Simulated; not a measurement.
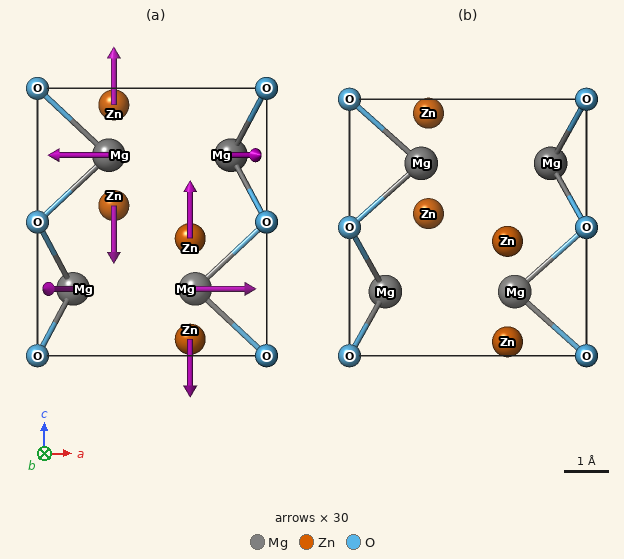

The structure of solid Mg₃Zn₂O (a generated structure, set up in P6_3/mmc) before (left) and after (right) a relaxation, at one scale. The purple arrows give the displacements (the part carried along by the change of the cell is left out), 30 times their true length.

Style: ball-and-stick. Shown: the cell of the calculation, along the b axis.

The calculation used DFT PBE, scalar-relativistic, plane waves, PAW. Set-up: plane-wave cutoff 420 eV; k-point mesh 6 × 6 × 6; occupations gaussian; smearing width 0.1 eV; no spin polarisation; cell and atoms relaxed; force threshold 0.01 eV/Å; at most 80 steps.

**What changed between the two?**

The largest moves relative to the cell, 0.047 Å, are those of Mg atoms. Largest moves by element: Mg 0.047 Å, Zn 0.045 Å. O stays in place. The drawn cell changes as follows: a = b 6.068 → 6.279 Å (+3.5 %), c 6.133 → 5.883 Å (−4.1 %); the volume changes by +2.7 %. Among the contacts that change: Mg–O 2.243 → 2.208 Å, Zn–Zn 2.309 → 2.305 Å. Bond angles that change, for instance: O–Mg–O 86.3° → 83.6°, Mg–O–Mg 78.4° → 80.5°, Mg–O–Mg 101.6° → 99.5°. The space group stays P6_3/mmc (No. 194). Over 7 accepted moves (11 points after the start) the energy falls by 4.6 meV per atom. The largest force component goes from 0.033 to 0.0013 eV/Å. The pressure goes from 0.24 to 0.02 GPa. The line search rejected the trial steps at points 3, 5 of the run, counted from 0. The SCF was repeated twice at an unchanged geometry on a basis and grid sized afresh for the cell, which shifted the energy by 0.8 meV per atom at most.

Limits of the set-up: without a dispersion correction the spacing of layers or molecules that only dispersion holds together is unreliable.

Timing: the PBE cell relaxation behind this (12 atoms in its input) needed 10 min (wall time) on one thread of Intel Xeon at 2.5 GHz (Skylake/Cascade Lake), with a peak memory of 0.65 GiB. Launch command: `dft run input.yaml --threads 1 --pin off --max-ram 2560MiB --backend cpu --events-out ev --progress --plain --runs-dir out`. The host was shared, and the program was a development build.
